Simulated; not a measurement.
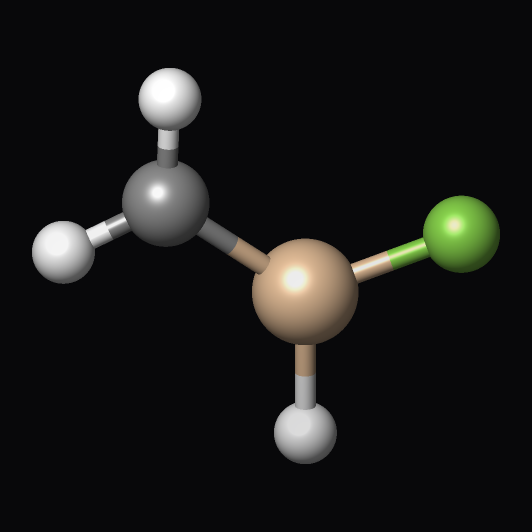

Colours: carbon grey, silicon light orange, fluorine green, hydrogen white.

What does the picture show?

The molecule is CH3FSi. The point group is Cs. All atoms lie on one plane. Coordination: 1 C trigonal planar; 1 Si trigonal planar.

More results for the same structure follow; atom numbers are the same in all pictures, views and colours differ. The computed structure is the end point of a PBE0-D4/def2-TZVP optimisation. No frequency run is at hand to confirm it as a minimum.

Shape

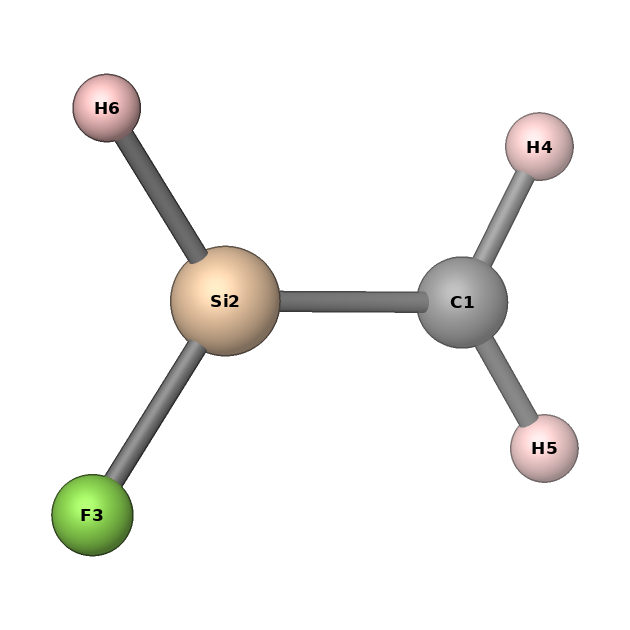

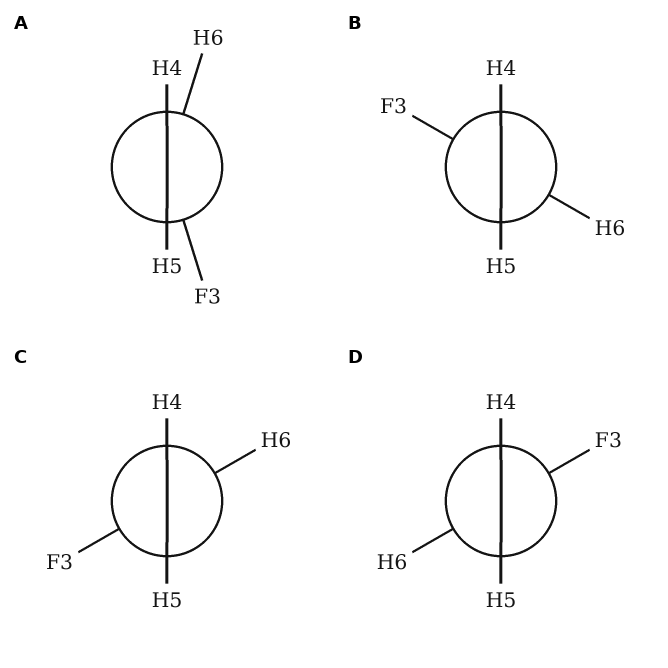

Depth is shown by fading: the farther an atom, the more it takes the colour of the background. Bonds that would overlap in a projection are set slightly apart. No frequency run is at hand to confirm it as a minimum.

**Which Newman projection shows the view along C1–Si2, with C1 in front?**

A. The torsion angle H4–C1–Si2–F3 is 180°, antiperiplanar (anti).

Electronic properties

No frequency run is at hand to confirm it as a minimum. Method: RKS PBE0-D4/def2-TZVPP.

**Give the LUMO energy (Kohn–Sham orbital) at this level.**

−0.78 eV.

**Estimate the HOMO energy (Kohn–Sham orbital).**

−6.66 eV.

Dipole moment

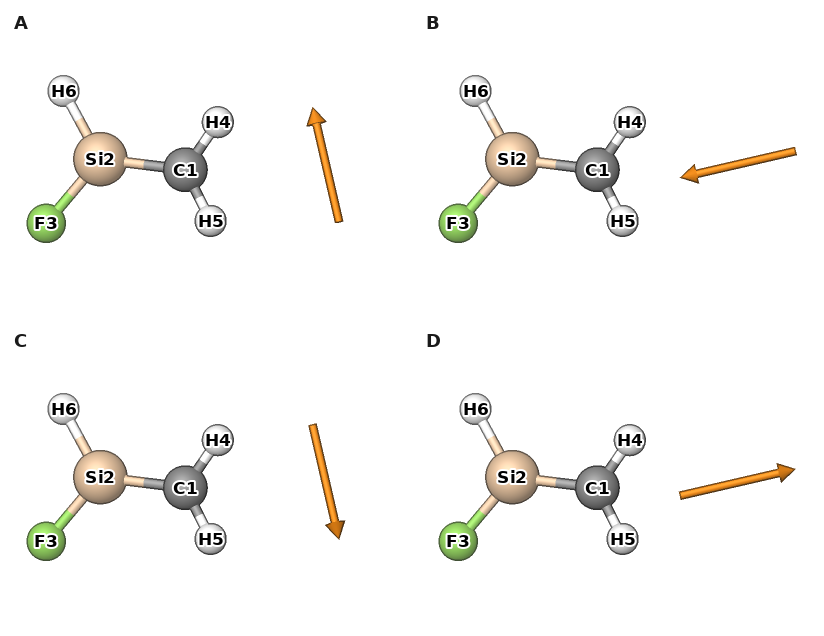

The same molecule four times, each with an arrow. No frequency run is at hand to confirm it as a minimum. Properties computed with RKS PBE0-D4/def2-TZVP.

**Which arrow points along the dipole moment, from the negative to the positive end?**

A. The dipole moment is 1.07 D; it points from the side of H5 to the side of H6 (the outermost atoms at the two ends).

Charges

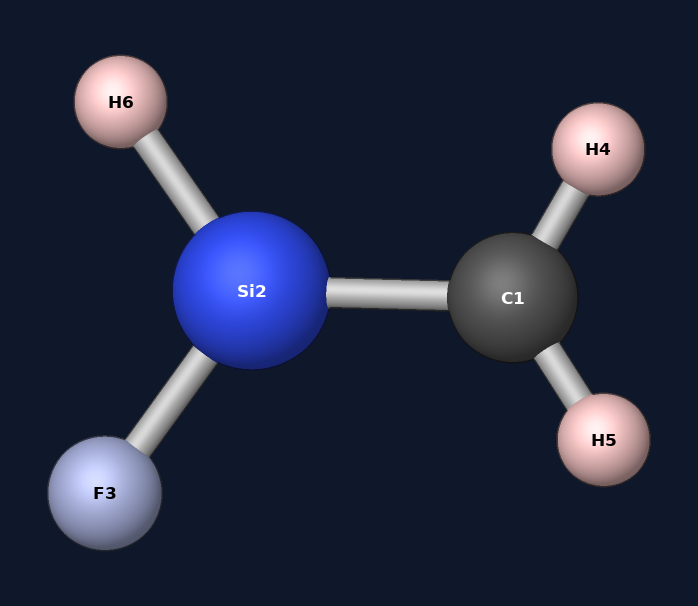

The questions are on Mulliken charges. No frequency run is at hand to confirm it as a minimum. Level of theory: RKS PBE0-D4/def2-TZVP.

List the Mulliken charges.

```tsv
atom	value (e)
C1	−0.51
Si2	0.49
F3	−0.29
H4	0.15
H5	0.16
H6	0.01
```

Mulliken values depend strongly on the basis set and can even reverse the polarity of a bond.

Wall times with 6 atoms in the input: PBE0-D4/def2-TZVPP, 1.2 s; PBE0-D4/def2-TZVP, 10 s. They ran on 2 threads of Arm Neoverse V2. Launch command: `dft run in.yaml --threads 2 --pin off --events-out ev --progress --plain --max-ram 4352MiB`. Each time covers all that its run computed. The hosts were shared, so the times are rough. The program was a development build.
